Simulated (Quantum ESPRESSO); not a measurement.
# KTaO3, cubic perovskite type, strained in the (001) plane, stepped through biaxial strain in the plane, part 3 of 6

Wanted: a table for KTaO3, cubic perovskite type, strained in the (001) plane against biaxial strain in the plane, and what can be fitted to it.

Quantum ESPRESSO 7.5; plane-wave DFT, PBE, JTH PAW pseudopotentials.

So far. Step 2 (Relaxing cell and ions of the reference):  The last row is no step: it is a fresh SCF in the final cell with a new plane-wave basis, +1 meV from the row before. Step 3 (Relaxing cell and ions, -4 %):  The last row is no step: it is a fresh SCF in the final cell with a new plane-wave basis, -3 meV from the row before.

## 5. Complex band structure, -4 %

Level of this step: complex band structure by pwcond; plane-wave DFT, PBE, JTH PAW pseudopotentials (Quantum ESPRESSO).

pwcond with ikind = 0 solves for the decaying states at each energy.

The input, m0.cbs.in:

```
&inputcond
  outdir = './out'
  prefixl = 'm0.scf'
  band_file = 'm0.cbs'
  ikind = 0
  ewind = 4.0
  epsproj = 1e-05
  nz1 = 7
  energy0 = 4.5
  denergy = -0.1
/
3
  0.00000000 0.00000000 1.00000000
  0.50000000 0.00000000 1.00000000
  0.50000000 0.50000000 1.00000000
56
```

The run is started by

```console
OMP_NUM_THREADS=1 mpirun -n 4 pwcond.x -in m0.cbs.in > m0.cbs.out
```

The log of the run:

```text
[banner, memory and clock lines left out]
Program PWCOND v.7.5 starts

          URL

     ./out/m0.scf.save/
     file K.GGA_PBE-JTH.UPF: wavefunction(s)  3S 4S 3P 4P 0D renormalized
     file O.GGA_PBE-JTH.UPF: wavefunction(s)  0S 2P 0P renormalized
     file Ta.GGA_PBE-JTH.UPF: wavefunction(s)  5S 6S 5P 6P 5D 0D renormalized

     IMPORTANT: XC functional enforced from input :
     Exchange-correlation= PBE
                           (   1   4   3   4   0   0   0)
     Any further DFT definition will be discarded
     Please, verify this is what you really want

     Check: negative core charge=   -0.000003
     Reading collected, re-writing distributed wavefunctions

===== INPUT FILE containing the left lead =====

     GEOMETRY:

     lattice parameter (alat)  =       7.2922  a.u.
     the volume                =     410.4091 (a.u.)^3
     the cross section         =      53.1764 (a.u.)^2
     l of the unit cell        =       1.0584 (alat)
     number of atoms/cell      =            5
     number of atomic types    =            3

     crystal axes: (cart. coord. in units of alat)
               a(1) = (  1.0000  0.0000  0.0000 )
               a(2) = (  0.0000  1.0000  0.0000 )
               a(3) = (  0.0000  0.0000  1.0584 )

   Cartesian axes

     site n.     atom                  positions (alat units)
          1        K      tau(  1)=(  0.0000  0.0000  1.0584  )
          2        O      tau(  2)=(  0.5000  0.5000  1.0584  )
          3        Ta     tau(  3)=(  0.5000  0.5000  0.5292  )
          4        O      tau(  4)=(  0.5000  0.0000  0.5292  )
          5        O      tau(  5)=(  0.0000  0.5000  0.5292  )

     nr1s                      =           32
     nr2s                      =           32
     nr3s                      =           36
     nr1sx                     =           32
     nr2sx                     =           32
     nr3sx                     =           36
     nr1                       =           45
     nr2                       =           45
     nr3                       =           48
     nr1x                      =           45
     nr2x                      =           45
     nr3x                      =           48

 _______________________________
  Radii of nonlocal spheres:

     type       ibeta     ang. mom.          radius (alat units)
       K          1         0                    0.2919
       K          2         0                    0.2919
       K          3         1                    0.2919
       K          4         1                    0.2919
       K          5         2                    0.2919
       O          1         0                    0.1937
       O          2         0                    0.1937
       O          3         1                    0.1937
       O          4         1                    0.1937
       Ta         1         0                    0.3280
       Ta         2         0                    0.3280
       Ta         3         1                    0.3280
       Ta         4         1                    0.3280
       Ta         5         2                    0.3280
       Ta         6         2                    0.3280
----- General information -----

----- Complex band structure calculation -----

     nrx                       =           32
     nry                       =           32
     nz1                       =            7

     energy0               =         4.5E+00
     denergy               =        -1.0E-01
     nenergy               =         56
     ecut2d                =         4.5E+01
     ewind                 =         4.0E+00
     epsproj               =         1.0E-05

     number of k_|| points=    3
                       cryst. coord.
        k(    1) = (   0.0000000   0.0000000), wk =   0.3333333
        k(    2) = (   0.5000000   0.0000000), wk =   0.3333333
        k(    3) = (   0.5000000   0.5000000), wk =   0.3333333
----- Information about left lead -----

     nocros                   =           21
     noins                    =           34
     norb                     =           76
     norbf                    =           76
     nrz                      =           36

      iorb      type   ibeta   ang. mom.   m       position (alat)
        1        1       1        0        1   taunew(   1)=(  0.0000  0.0000  0.0000)
        2        1       2        0        1   taunew(   2)=(  0.0000  0.0000  0.0000)
        3        1       3        1        1   taunew(   3)=(  0.0000  0.0000  0.0000)
        4        1       3        1        2   taunew(   4)=(  0.0000  0.0000  0.0000)
        5        1       3        1        3   taunew(   5)=(  0.0000  0.0000  0.0000)
        6        1       4        1        1   taunew(   6)=(  0.0000  0.0000  0.0000)
        7        1       4        1        2   taunew(   7)=(  0.0000  0.0000  0.0000)
        8        1       4        1        3   taunew(   8)=(  0.0000  0.0000  0.0000)
        9        1       5        2        1   taunew(   9)=(  0.0000  0.0000  0.0000)
       10        1       5        2        2   taunew(  10)=(  0.0000  0.0000  0.0000)
       11        1       5        2        3   taunew(  11)=(  0.0000  0.0000  0.0000)
       12        1       5        2        4   taunew(  12)=(  0.0000  0.0000  0.0000)
       13        1       5        2        5   taunew(  13)=(  0.0000  0.0000  0.0000)
       14        2       1        0        1   taunew(  14)=(  0.5000  0.5000  0.0000)
       15        2       2        0        1   taunew(  15)=(  0.5000  0.5000  0.0000)
       16        2       3        1        1   taunew(  16)=(  0.5000  0.5000  0.0000)
       17        2       3        1        2   taunew(  17)=(  0.5000  0.5000  0.0000)
       18        2       3        1        3   taunew(  18)=(  0.5000  0.5000  0.0000)
       19        2       4        1        1   taunew(  19)=(  0.5000  0.5000  0.0000)
       20        2       4        1        2   taunew(  20)=(  0.5000  0.5000  0.0000)
       21        2       4        1        3   taunew(  21)=(  0.5000  0.5000  0.0000)
       22        3       1        0        1   taunew(  22)=(  0.5000  0.5000  0.5292)
       23        3       2        0        1   taunew(  23)=(  0.5000  0.5000  0.5292)
       24        3       3        1        1   taunew(  24)=(  0.5000  0.5000  0.5292)
       25        3       3        1        2   taunew(  25)=(  0.5000  0.5000  0.5292)
       26        3       3        1        3   taunew(  26)=(  0.5000  0.5000  0.5292)
       27        3       4        1        1   taunew(  27)=(  0.5000  0.5000  0.5292)
       28        3       4        1        2   taunew(  28)=(  0.5000  0.5000  0.5292)
[...]
52        2       3        1        3   taunew(  52)=(  0.0000  0.5000  0.5292)
       53        2       4        1        1   taunew(  53)=(  0.0000  0.5000  0.5292)
       54        2       4        1        2   taunew(  54)=(  0.0000  0.5000  0.5292)
       55        2       4        1        3   taunew(  55)=(  0.0000  0.5000  0.5292)
       56        1       1        0        1   taunew(  56)=(  0.0000  0.0000  1.0584)
       57        1       2        0        1   taunew(  57)=(  0.0000  0.0000  1.0584)
       58        1       3        1        1   taunew(  58)=(  0.0000  0.0000  1.0584)
       59        1       3        1        2   taunew(  59)=(  0.0000  0.0000  1.0584)
       60        1       3        1        3   taunew(  60)=(  0.0000  0.0000  1.0584)
       61        1       4        1        1   taunew(  61)=(  0.0000  0.0000  1.0584)
       62        1       4        1        2   taunew(  62)=(  0.0000  0.0000  1.0584)
       63        1       4        1        3   taunew(  63)=(  0.0000  0.0000  1.0584)
       64        1       5        2        1   taunew(  64)=(  0.0000  0.0000  1.0584)
       65        1       5        2        2   taunew(  65)=(  0.0000  0.0000  1.0584)
       66        1       5        2        3   taunew(  66)=(  0.0000  0.0000  1.0584)
       67        1       5        2        4   taunew(  67)=(  0.0000  0.0000  1.0584)
       68        1       5        2        5   taunew(  68)=(  0.0000  0.0000  1.0584)
       69        2       1        0        1   taunew(  69)=(  0.5000  0.5000  1.0584)
       70        2       2        0        1   taunew(  70)=(  0.5000  0.5000  1.0584)
       71        2       3        1        1   taunew(  71)=(  0.5000  0.5000  1.0584)
       72        2       3        1        2   taunew(  72)=(  0.5000  0.5000  1.0584)
       73        2       3        1        3   taunew(  73)=(  0.5000  0.5000  1.0584)
       74        2       4        1        1   taunew(  74)=(  0.5000  0.5000  1.0584)
       75        2       4        1        2   taunew(  75)=(  0.5000  0.5000  1.0584)
       76        2       4        1        3   taunew(  76)=(  0.5000  0.5000  1.0584)
    k slab    z(k)  z(k+1)     crossing(iorb=1,norb)
    1   0.0000 0.0294 0.0294   1111111111111111111110000000000000000000000000000000000000000000000000000000
    2   0.0294 0.0588 0.0294   1111111111111111111110000000000000000000000000000000000000000000000000000000
    3   0.0588 0.0882 0.0294   1111111111111111111110000000000000000000000000000000000000000000000000000000
    4   0.0882 0.1176 0.0294   1111111111111111111110000000000000000000000000000000000000000000000000000000
    5   0.1176 0.1470 0.0294   1111111111111111111110000000000000000000000000000000000000000000000000000000
    6   0.1470 0.1764 0.0294   1111111111111111111110000000000000000000000000000000000000000000000000000000
    7   0.1764 0.2058 0.0294   1111111111111111111111111111111111111110000000000000000000000000000000000000
    8   0.2058 0.2352 0.0294   1111111111111000000001111111111111111110000000000000000000000000000000000000
    9   0.2352 0.2646 0.0294   1111111111111000000001111111111111111110000000000000000000000000000000000000
   10   0.2646 0.2940 0.0294   1111111111111000000001111111111111111110000000000000000000000000000000000000
   11   0.2940 0.3234 0.0294   0000000000000000000001111111111111111110000000000000000000000000000000000000
   12   0.3234 0.3528 0.0294   0000000000000000000001111111111111111111111111111111111000000000000000000000
   13   0.3528 0.3822 0.0294   0000000000000000000001111111111111111111111111111111111000000000000000000000
   14   0.3822 0.4116 0.0294   0000000000000000000001111111111111111111111111111111111000000000000000000000
   15   0.4116 0.4410 0.0294   0000000000000000000001111111111111111111111111111111111000000000000000000000
   16   0.4410 0.4704 0.0294   0000000000000000000001111111111111111111111111111111111000000000000000000000
   17   0.4704 0.4998 0.0294   0000000000000000000001111111111111111111111111111111111000000000000000000000
   18   0.4998 0.5292 0.0294   0000000000000000000001111111111111111111111111111111111000000000000000000000
   19   0.5292 0.5586 0.0294   0000000000000000000001111111111111111111111111111111111000000000000000000000
   20   0.5586 0.5880 0.0294   0000000000000000000001111111111111111111111111111111111000000000000000000000
   21   0.5880 0.6174 0.0294   0000000000000000000001111111111111111111111111111111111000000000000000000000
   22   0.6174 0.6468 0.0294   0000000000000000000001111111111111111111111111111111111000000000000000000000
   23   0.6468 0.6762 0.0294   0000000000000000000001111111111111111111111111111111111000000000000000000000
   24   0.6762 0.7056 0.0294   0000000000000000000001111111111111111111111111111111111000000000000000000000
   25   0.7056 0.7350 0.0294   0000000000000000000001111111111111111111111111111111111000000000000000000000
   26   0.7350 0.7644 0.0294   0000000000000000000001111111111111111110000000000000000000000000000000000000
   27   0.7644 0.7938 0.0294   0000000000000000000001111111111111111110000000000000000111111111111100000000
   28   0.7938 0.8232 0.0294   0000000000000000000001111111111111111110000000000000000111111111111100000000
   29   0.8232 0.8526 0.0294   0000000000000000000001111111111111111110000000000000000111111111111100000000
   30   0.8526 0.8820 0.0294   0000000000000000000001111111111111111110000000000000000111111111111111111111
   31   0.8820 0.9114 0.0294   0000000000000000000000000000000000000000000000000000000111111111111111111111
   32   0.9114 0.9408 0.0294   0000000000000000000000000000000000000000000000000000000111111111111111111111
   33   0.9408 0.9702 0.0294   0000000000000000000000000000000000000000000000000000000111111111111111111111
   34   0.9702 0.9996 0.0294   0000000000000000000000000000000000000000000000000000000111111111111111111111
   35   0.9996 1.0290 0.0294   0000000000000000000000000000000000000000000000000000000111111111111111111111
   36   1.0290 1.0584 0.0294   0000000000000000000000000000000000000000000000000000000111111111111111111111
 ngper, shell number =          185          28
 ngper, n2d =          185         131
---  E-Ef =    4.5000000  k =    0.0000000   0.0000000
---  ie =          1  ik =          1
 Nchannels of the left tip =            2
 Right moving states:
   k1(2pi/a)   k2(2pi/a)   E-Ef (eV)
   0.3901682  -0.0000000   4.5000000
   0.3901682  -0.0000000   4.5000000
 Left moving states:
   k1(2pi/a)   k2(2pi/a)   E-Ef (eV)
  -0.3901682  -0.0000000   4.5000000
  -0.3901682  -0.0000000   4.5000000

---  E-Ef =    4.4000000  k =    0.0000000   0.0000000
---  ie =          2  ik =          1
 Nchannels of the left tip =            2
 Right moving states:
   k1(2pi/a)   k2(2pi/a)   E-Ef (eV)
   0.3711550  -0.0000000   4.4000000
   0.3711550  -0.0000000   4.4000000
 Left moving states:
   k1(2pi/a)   k2(2pi/a)   E-Ef (eV)
  -0.3711550  -0.0000000   4.4000000
  -0.3711550  -0.0000000   4.4000000
[... further energies and points left out ...]
---  E-Ef =   -0.9000000  k =    0.5000000   0.5000000
---  ie =         55  ik =          3
 Nchannels of the left tip =            2
 Right moving states:
   k1(2pi/a)   k2(2pi/a)   E-Ef (eV)
   0.1355355  -0.0000000  -0.9000000
   0.1355355  -0.0000000  -0.9000000
 Left moving states:
   k1(2pi/a)   k2(2pi/a)   E-Ef (eV)
  -0.1355355  -0.0000000  -0.9000000
  -0.1355355  -0.0000000  -0.9000000

---  E-Ef =   -1.0000000  k =    0.5000000   0.5000000
---  ie =         56  ik =          3
 Nchannels of the left tip =            2
 Right moving states:
   k1(2pi/a)   k2(2pi/a)   E-Ef (eV)
   0.0989042  -0.0000000  -1.0000000
   0.0989042  -0.0000000  -1.0000000
 Left moving states:
   k1(2pi/a)   k2(2pi/a)   E-Ef (eV)
  -0.0989042  -0.0000000  -1.0000000
  -0.0989042  -0.0000000  -1.0000000

Note: The following floating-point exceptions are signalling: IEEE_UNDERFLOW_FLAG IEEE_DENORMAL
Note: The following floating-point exceptions are signalling: IEEE_UNDERFLOW_FLAG IEEE_DENORMAL
Note: The following floating-point exceptions are signalling: IEEE_UNDERFLOW_FLAG IEEE_DENORMAL
Note: The following floating-point exceptions are signalling: IEEE_UNDERFLOW_FLAG IEEE_DENORMAL
```

Run time: 2 min. Hardware: 4 MPI ranks of Intel Xeon Platinum 8559C (Emerald Rapids), shared host; peak memory 0.33 GiB.

K across = (0, 0) in the cell's reciprocal vectors; values within 0.0025 1/Å of each other count once, columns are sorted by size at each energy, a dash where no further value was kept. Table of Im kz of the slowest decaying states by energy, zero at the highest filled level of the SCF mesh:

| energy (eV) | decay 1 (Å⁻¹) | decay 2 (Å⁻¹) | decay 3 (Å⁻¹) |
| --- | --- | --- | --- |
| -1.000 | 0.166 | 0.412 | 0.43 |
| -0.500 | 0.089 | 0.099 | 0.544 |
| 0.000 | 0.18 | 0.221 | 0.606 |
| 0.500 | 0.221 | 0.248 | 0.627 |
| 1.000 | 0.241 | 0.247 | 0.639 |
| 1.500 | 0.204 | 0.264 | 0.644 |
| 2.000 | 0.12 | 0.273 | 0.608 |
| 2.500 | 0.277 | 0.364 | 0.636 |
| 3.000 | 0.276 | 0.623 | 0.684 |
| 3.500 | 0.27 | 0.605 | 0.67 |
| 4.000 | 0.258 | 0.581 | 0.652 |
| 4.500 | 0.24 | 0.551 | 0.627 |

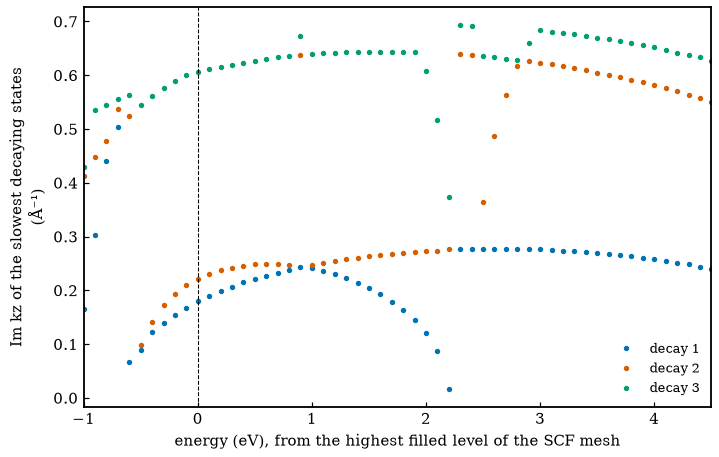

Im kz of the slowest decaying states against energy.

K across = (1/2, 0) in the cell's reciprocal vectors; values within 0.0025 1/Å of each other count once, columns are sorted by size at each energy, a dash where no further value was kept. Im kz of the slowest decaying states against energy, zero at the highest filled level of the SCF mesh:

| energy (eV) | decay 1 (Å⁻¹) | decay 2 (Å⁻¹) | decay 3 (Å⁻¹) |
| --- | --- | --- | --- |
| -1.000 | 0.575 | 0.739 | 0.798 |
| -0.500 | 0.154 | 0.176 | 0.683 |
| 0.000 | 0.154 | 0.212 | 0.253 |
| 0.500 | 0.246 | 0.275 | 0.428 |
| 1.000 | 0.268 | 0.662 | 0.875 |
| 1.500 | 0.237 | 0.283 | 0.675 |
| 2.000 | 0.172 | 0.292 | 0.676 |
| 2.500 | 0.296 | 0.668 | 0.893 |
| 3.000 | 0.295 | 0.652 | 0.887 |
| 3.500 | 0.29 | 0.628 | 0.878 |
| 4.000 | 0.281 | 0.595 | 0.866 |
| 4.500 | 0.266 | 0.55 | 0.851 |

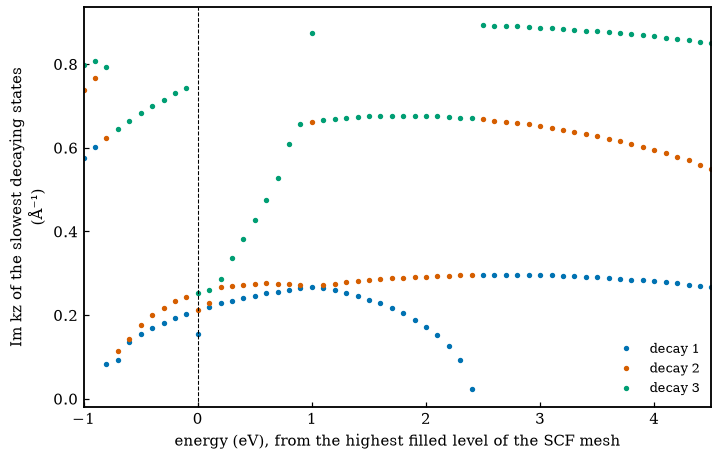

Im kz of the slowest decaying states against energy.

K across = (1/2, 1/2) in the cell's reciprocal vectors; values within 0.0025 1/Å of each other count once, columns are sorted by size at each energy, a dash where no further value was kept. Im kz of the slowest decaying states against energy, zero at the highest filled level of the SCF mesh:

| energy (eV) | decay 1 (Å⁻¹) | decay 2 (Å⁻¹) | decay 3 (Å⁻¹) |
| --- | --- | --- | --- |
| -1.000 | 0.167 | 0.764 | 1.25 |
| -0.500 | 0.218 | 0.787 | 1.02 |
| 0.000 | 0.026 | 0.252 | 0.661 |
| 0.500 | 0.276 | 0.338 | 0.82 |
| 1.000 | 0.292 | 0.46 | 0.83 |
| 1.500 | 0.304 | 0.546 | 0.837 |
| 2.000 | 0.311 | 0.615 | 0.841 |
| 2.500 | 0.314 | 0.672 | 0.842 |
| 3.000 | 0.313 | 0.721 | 0.84 |
| 3.500 | 0.309 | 0.76 | 0.834 |
| 4.000 | 0.3 | 0.717 | 0.788 |
| 4.500 | 0.288 | 0.584 | 0.806 |

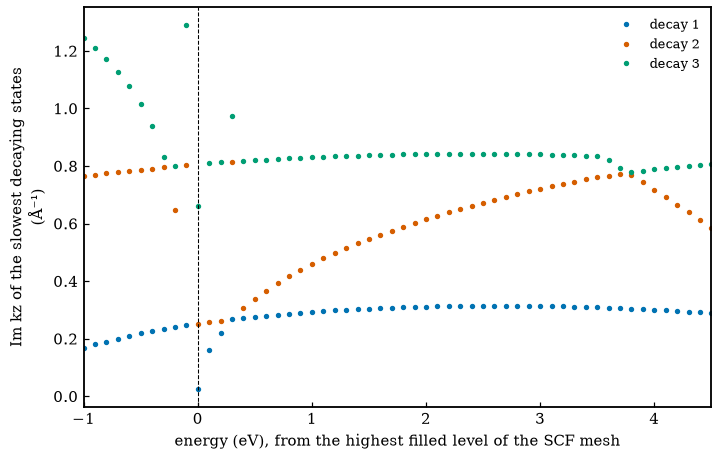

Im kz of the slowest decaying states, plotted against energy.

(Continued in part 4 of 6.)

[Logs are printed without paths, hosts, clocks, repeated set-up lines and the standing remarks that a program may print on its own settings, such as how far it seeks lower states.]

[Hosts, paths, dates, database ids (printed as entryN), source tags and the programs' standing remarks are cut or masked in the printed files.]

[Maps of the electrostatic potential energy from the unnamed code leave out the sawtooth potential of an applied field or a dipole correction, so their vacuum need not be flat; planar profiles and work functions include it.]
